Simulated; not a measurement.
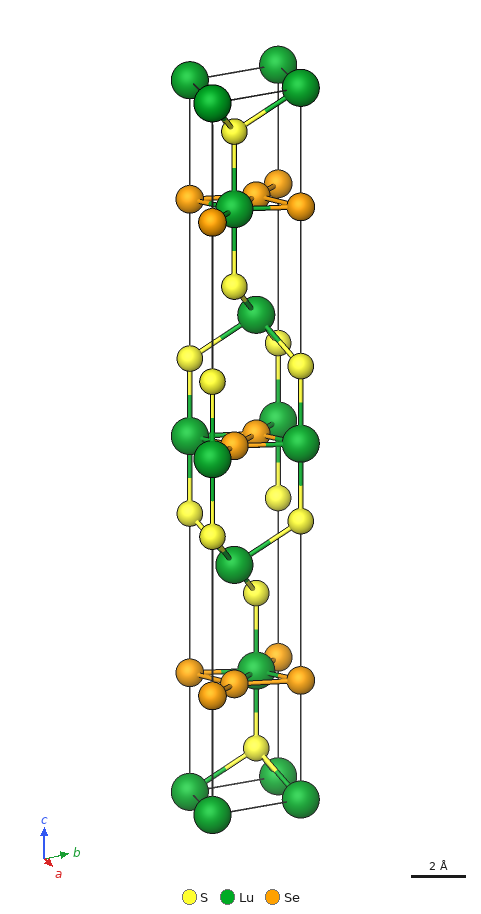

Shown here is a ball-and-stick view of the crystal, taken slightly off an axis. The wireframe shows the conventional unit cell. Cell: a = 4.35 Å, b = 4.35 Å, c = 26.95 Å, α = 90.00°, β = 90.00°, γ = 120.00°.

Note that this is a generated cell, made by putting these elements into a known structure type (the compound may or may not exist in this form), and that it hasn't been relaxed. It was the input of a calculation with the program.

Question: Describe the crystal.

Answer: It has the composition LuSeS. The lattice is rhombohedral (trigonal R) and the space group R-3m (No. 166). Cell content 6 Lu, 6 Se, 6 S; Z = 6. Around each S lie four Lu at about 2.9 Å. The coordination shell of Se holds three Lu and three Se (about 2.5 Å to Lu, 2.5 Å to Se). Lu takes two kinds of site: 3b with six Se and two S (about 2.5 Å to Se, 2.9 Å to S); 3a with six S in a distorted octahedral arrangement at about 3.0 Å. The bonds build a three-dimensional framework.

Theory: DFT, PAW plane waves, PBE, spin-orbit. Numerical settings: cutoff 420 eV, k-points about 0.24 Å⁻¹ apart, Fermi-Dirac smearing of 0.1 eV, no moments seeded, so the run stays non-magnetic, spinor wavefunctions.

Question: What is the electronic character?

Answer: A metal: bands cross the Fermi level.

Question: How charged are the atoms, by the Bader scheme?

Answer: Lu +1.55 to +2.00 e; Se -0.46 e; S -1.31 e.

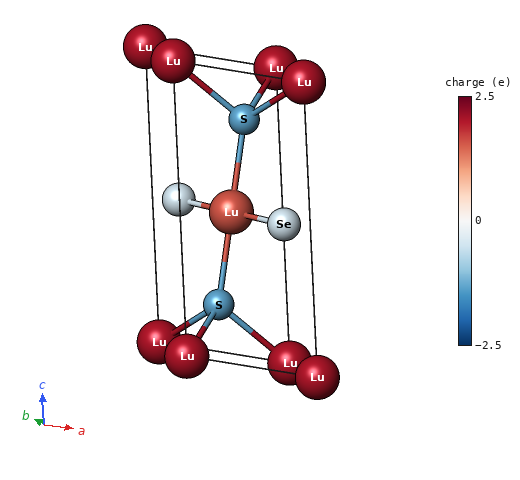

The atoms coloured by those charges. The run's cell of 6 atoms is drawn, so axes and origin can differ from the first picture.

Question: Does the calculation find this structure at rest?

Answer: No. The largest force is 0.82 eV/Å, on S. The pressure is 10.1 GPa. The stress isn't hydrostatic: its largest component is 20.0 GPa.

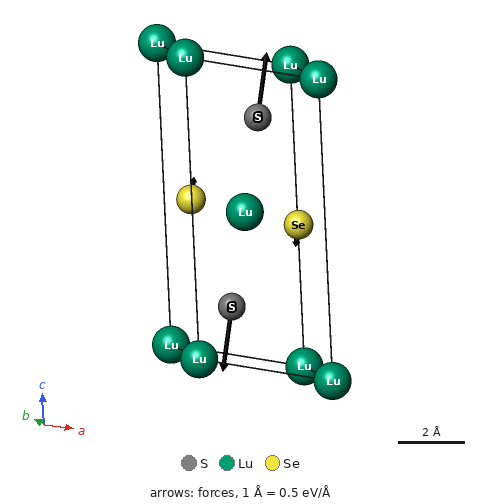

The forces as arrows. The run's cell of 6 atoms is drawn, so axes and origin can differ from the first picture.

Cost: the run behind this (6 atoms in its input) took 7.3 min of wall time on 2 threads (processor not recorded). The program was a development build.
